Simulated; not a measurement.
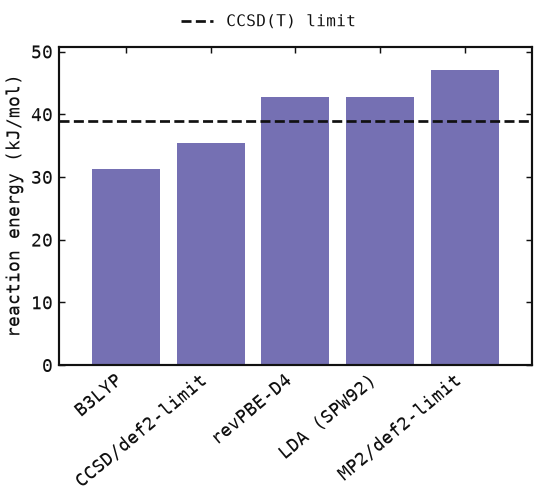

Electronic reaction energy of Si₂NH₆Br (N[SiH]([SiH3])Br) + H₂ ([H][H]) → Si₂H₅Br ([SiH3][SiH2]Br) + NH₃ (N) (SMILES in brackets) at several levels (functionals in def2-TZVPP unless a basis is named), isolated molecules at PBE0-D4 triple-zeta geometries, minima by their frequencies, no zero-point or thermal terms. The line is frozen-core CCSD(T) at the basis limit (MP2 extrapolated from triple and quadruple zeta, plus CCSD(T) less MP2 in a smaller set). No dispersion term is added to B3LYP.

**What do zero-point energy and temperature add?**

Zero-point change 15.3 kJ/mol; at 298.15 K and 1 bar the CCSD(T) limit plus thermal terms gives an enthalpy of reaction of 51.2 and a free energy of 42.7 kJ/mol (harmonic PBE0-D4 modes, ideal gas).

**Which level comes closest to the line (CCSD(T) limit), and which misses most?**

Closest CCSD/def2-limit (35.4 kJ/mol), against 39.0 kJ/mol; farthest MP2/def2-limit (47.0 kJ/mol).

Known limits of this run: no scalar relativity up to krypton; outer-core shells are correlated without core-valence functions, which makes the correlated values less sure.
